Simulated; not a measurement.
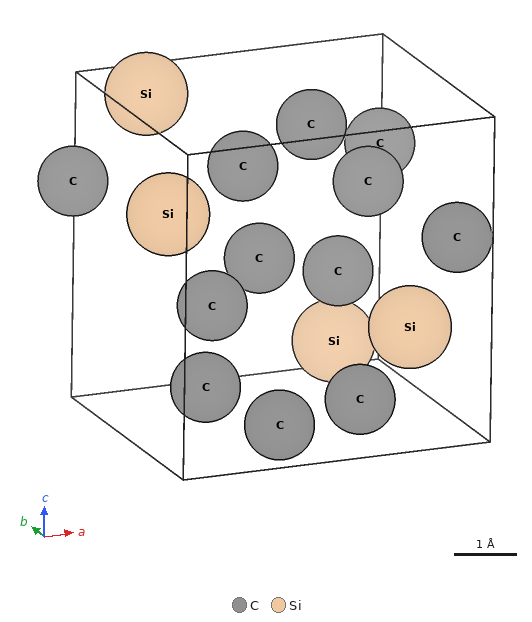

**Figure 1.** The structure (spheres-only view of the cell of the calculation, seen slightly off an axis). An atom can appear more than once, as a periodic image.

## Si4C11: single-point calculation

System: Si4C11 (disordered cell, 15 atoms in the cell).
Method: DFT, PBE, plane waves, norm-conserving potentials, spin-orbit coupling.

The input:
```yaml
crystal:
  lattice:
    - [5.34516, 0.132581, 0.060533]
    - [0.12249, 5.621275, -0.116032]
    - [0.059993, -0.120522, 5.508838]
  atoms:
    - { symbol: C, position: [0.9673150513, 0.9249493438, 0.6871874897] }
    - { symbol: C, position: [0.254239486, 0.4543012131, 0.3907369109] }
    - { symbol: C, position: [0.6072371527, 0.0908003348, 0.1540719944] }
    - { symbol: C, position: [0.6508199063, 0.6744191256, 0.845207411] }
    - { symbol: C, position: [0.8431875432, 0.6862009687, 0.6450586441] }
    - { symbol: C, position: [0.3525910765, 0.110508996, 0.099879436] }
    - { symbol: C, position: [0.9356622215, 0.1436448174, 0.6002350174] }
    - { symbol: C, position: [0.7180696854, 0.6027114102, 0.4056933328] }
    - { symbol: C, position: [0.4165444847, 0.6407820054, 0.7532155072] }
    - { symbol: C, position: [0.4502589968, 0.5749118817, 0.4829331754] }
    - { symbol: C, position: [0.179299141, 0.3004513454, 0.1876252652] }
    - { symbol: Si, position: [0.0953794361, 0.424868134, 0.6977137421] }
    - { symbol: Si, position: [0.1792342839, 0.8611062731, 0.9469851152] }
    - { symbol: Si, position: [0.7769721652, 0.7928762599, 0.1358350121] }
    - { symbol: Si, position: [0.835416688, 0.2774720675, 0.3018752304] }
basis:
  ecutwfc: 420
kpoints:
  mp_grid: { grid: [6, 6, 6] }
hamiltonian:
  xc: pbe
  pseudopotentials: { kind: nc }
scf:
  occupations: { method: gaussian, width: 0.1 }
  max_iter: 50
output:
  forces: true
  eigenvalues: true
  stress: true
magnetization:
  spin_polarized: true
  spin_orbit: true
```

Launched with:
```bash
dft run input.yaml --threads 2 --pin off --max-ram 5120MiB --backend cpu --events-out ev --progress --plain --runs-dir out
```

Log:
```
Error: 2 input errors — fix all and re-run
  1. inconsistent input (magnetization.spin_orbit, magnetization.noncollinear): true requires noncollinear: true — spin–orbit coupling acts on 2-spinor wavefunctions; set both flags
  2. inconsistent input (magnetization.spin_orbit, hamiltonian.pseudopotentials.kind): true requires a fully-relativistic hamiltonian.pseudopotentials.kind (nc_fr or paw_fr), or kind: all_electron without datasets and paw, which then solves Dirac's equation on LAPW. paw_fr resolves this project's PAW files (source: dft) by j as it reads them
```

What the run reported:

| quantity | value |
| --- | --- |
| outcome | refused by the program |
| hardware | 2 threads of Intel Xeon @ 2.50GHz (Skylake/Cascade Lake), 189 GiB of memory available, shared host |

What went wrong:

A setting was made wrong on purpose: spin-orbit coupling on scalar files (`magnetization` and `hamiltonian.pseudopotentials`). The program refused the input: “2 input errors — fix all and re-run 1. inconsistent input (magnetization.spin_orbit, magnetization.noncollinear): true requires noncollinear: true — spin–orbit coupling acts on 2-spinor wavefunctions; set both flags 2 …”

The run behind this (15 atoms in its input) lasted 0.15 s of wall time on 2 threads of Intel Xeon at 2.5 GHz (Skylake/Cascade Lake). The machine was shared with other jobs. The program was a development build.
